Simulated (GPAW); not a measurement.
# Ti chain with two Al atoms in line: one junction, four ways to compute it

The conductance of a Ti chain with two Al atoms in line at zero bias, for electrons of each energy, on one geometry (GPAW), by PBE and DZP basis; PBE and SZP basis; PBE and SZ basis; LDA and DZP basis. SZ, SZP and DZP are atomic-orbital bases of growing size. The atoms stand where they were built, without relaxation. Both spins are treated alike.

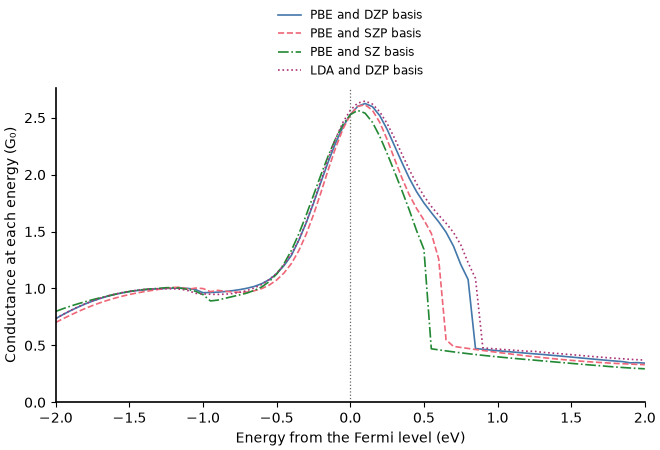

```
              run  conductance at the Fermi level (G₀ = 2e²/h)
PBE and DZP basis                                         2.53
PBE and SZP basis                                         2.53
 PBE and SZ basis                                         2.53
LDA and DZP basis                                         2.57
```

At the Fermi level the conductances lie within 2 % of each other. The largest difference from the first one anywhere in the window is 1.2 G₀.

Wall times in the study that this comes from, which may hold more runs than are used here (GPAW, transmission, Ti7Al, 16 atoms, k-mesh 1×1×2, transverse mesh 1×1), all on 1 thread of Arm Neoverse V1, shared host:

| level | basis | wall time |
| --- | --- | --- |
| PBE, LCAO | dzp | 3.6 min |
| PBE, LCAO | szp(dzp) | 2.3 min |
| PBE, LCAO | sz(dzp) | 1.8 min |
| LDA, LCAO | dzp | 3.4 min |
